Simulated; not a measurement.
BH₂SOCl: several calculations on one system

## 1. Relaxation

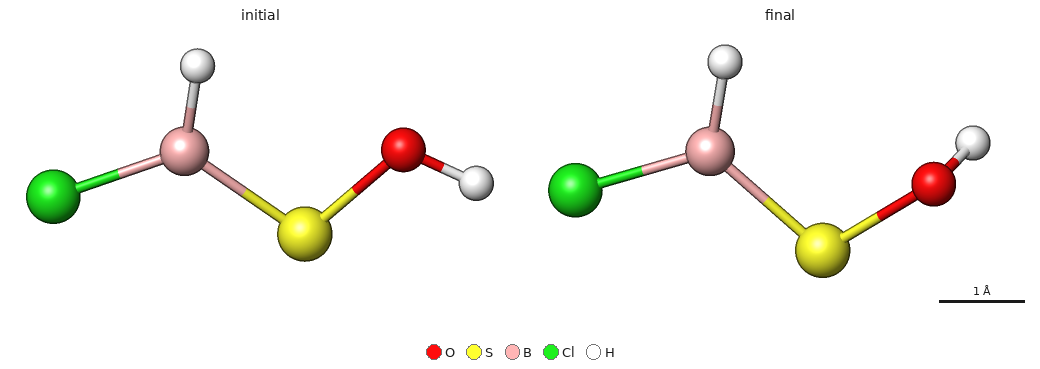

The structure of BH₂SOCl before (left) and after (right) a relaxation, at one scale.

The picture is a ball-and-stick view, seen at a tilt.

The run was meant to prepare an end point of a later path (torsion) calculation, from a guessed geometry; whether the relaxed structure still is that end point isn't judged here.

These are results of RKS PBE-D4/6-31G*, not measurements.

The input:
```yaml
crystal:
  periodic: [false, false, false]
  atoms:
    - { symbol: O, position_ang: [0.19555, -0.63502, 1.46946] }
    - { symbol: S, position_ang: [-0.87672, -0.46833, 0.18785] }
    - { symbol: B, position_ang: [0.13984, 0.50678, -0.87687] }
    - { symbol: Cl, position_ang: [-0.45157, 1.01254, -2.39746] }
    - { symbol: H, position_ang: [-0.21832, -1.20593, 2.12614] }
    - { symbol: H, position_ang: [1.21122, 0.78996, -0.50912] }
basis:
  gaussian: { orbitals: "6-31G*" }
hamiltonian:
  xc: pbe
  dispersion: d4
relax:
  f_tol: 0.015
  max_steps: 40
```

Command:
```bash
dft run input.yaml --threads 1 --pin off --max-ram 2048MiB --backend cpu --events-out ev --progress --plain --runs-dir out
```

> Summarise the run.

H5 moves most after the best rigid fit: 0.62 Å. By element the largest moves are H 0.62 Å, O 0.49 Å, S 0.25 Å, Cl 0.14 Å, B 0.07 Å. Some distances before and after: B3–Cl4 1.708 → 1.764 Å, O1–S2 1.679 → 1.712 Å, B3–H6 1.168 → 1.198 Å, S2–B3 1.766 → 1.786 Å. Bond angles that change, for instance: O1–S2–B3 98.5° → 102.6°, S2–B3–H6 118.2° → 121.5°, S2–O1–H5 107.7° → 105.1°. Among other motions, groups turn about O1–S2 by about 85°. After 15 accepted moves (19 points after the start) the energy has fallen by 18.4 kJ/mol. The largest force component goes from 1.3 to 0.0047 eV/Å. The line search rejected the trial steps at points 5, 10, 12, 14 of the run, counted from 0. The forces were under the threshold at step 15 (counted from 0), but the run went on from there.

## 2. Relaxation

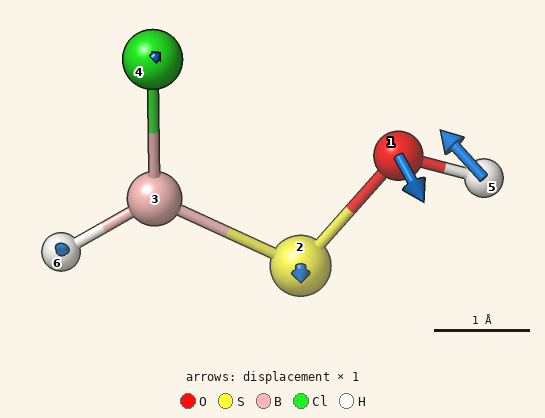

A relaxation of BH₂SOCl. The starting structure is drawn; blue arrows show the displacements, at their true length. The two geometries are superimposed by the best rigid fit.

A ball-and-stick model, seen at a tilt.

The run was meant to prepare an end point of a later path (torsion) calculation, from a guessed geometry; whether the relaxed structure still is that end point isn't judged here.

Computed with RKS PBE-D4/6-31G* in the program. Set-up: no spin polarisation; force threshold 0.015 eV/Å; at most 40 steps.

### What did the optimiser do to the structure, and how much energy did it gain?

After 16 accepted moves (19 points after the start) the energy has fallen by 4.72 kcal/mol. Largest force component: 1.2 eV/Å at the start, 0.011 eV/Å at the end. The line search rejected the trial steps at points 3, 11, 17 of the run, counted from 0. H5 moves most after the best rigid fit: 0.72 Å. Largest moves by element: H 0.72 Å, O 0.60 Å, S 0.22 Å, Cl 0.12 Å, B 0.07 Å. Near-neighbour distances that change, for instance: B3–Cl4 1.708 → 1.757 Å, B3–H6 1.168 → 1.201 Å, O1–S2 1.679 → 1.706 Å, O1–H5 0.964 → 0.983 Å. Bond angles that change, for instance: O1–S2–B3 98.5° → 106.4°, S2–B3–Cl4 120.1° → 124.1°, S2–B3–H6 118.2° → 114.7°. Among other motions, groups turn about O1–S2 by about 100°. The run took 48 s on 1 thread of Arm Neoverse V2, on a shared host, peak memory 0.15 GiB.

## 3. Path

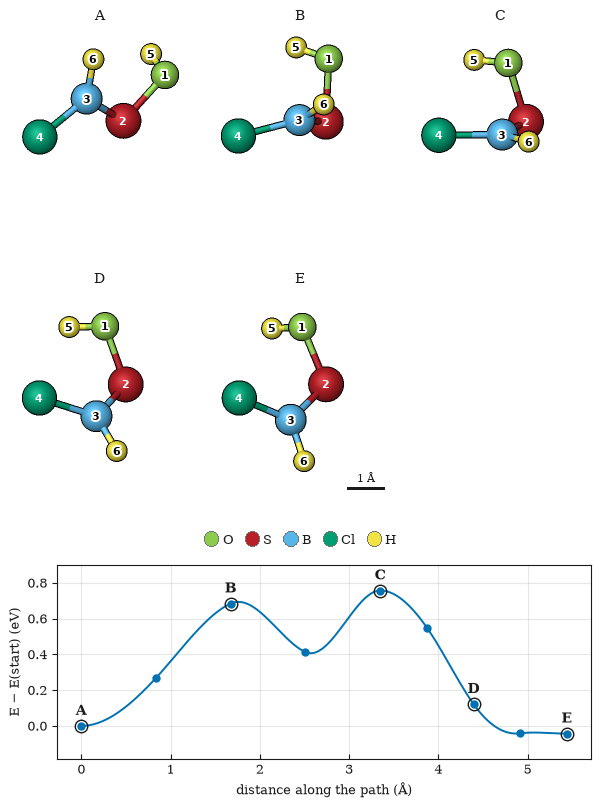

NEB run on BH2SOCl. Images are numbered from 0 (start) to 8 (end). Frames A to E are images 0, 2, 4, 6, 8. Style: ball-and-stick. Shown from a free direction.

All numbers below come from RKS PBE-D4/6-31G* in the program. Settings: 7 movable images; climbing image; force threshold 0.05 eV/Å; iteration limit 58; starting path by image-dependent pair potential.

Question: Describe the mechanism and the energy profile.

Answer: The energy climbs by 0.76 eV to image 4 and then falls by 0.80 eV, so the end point sits at −0.04 eV. The profile has 2 maxima (images 2, 4) with a dip at image 3 (+0.41 eV), so the process runs in steps. The path has more than one stage, and so few images may leave a stage unresolved. No bond forms or breaks between the ends. Among the angles between lasting bonds that change up to the highest image: O1–S2–B3 102.6° → 79.4°, Cl4–B3–H6 121.0° → 117.3°. The band converged in 17 iterations. The largest component of the band force went from 2.1 to 0.029 eV/Å. The climbing image converged on the top of the path. Its vibrational analysis gives one imaginary mode (276i cm⁻¹), as a transition state must have.
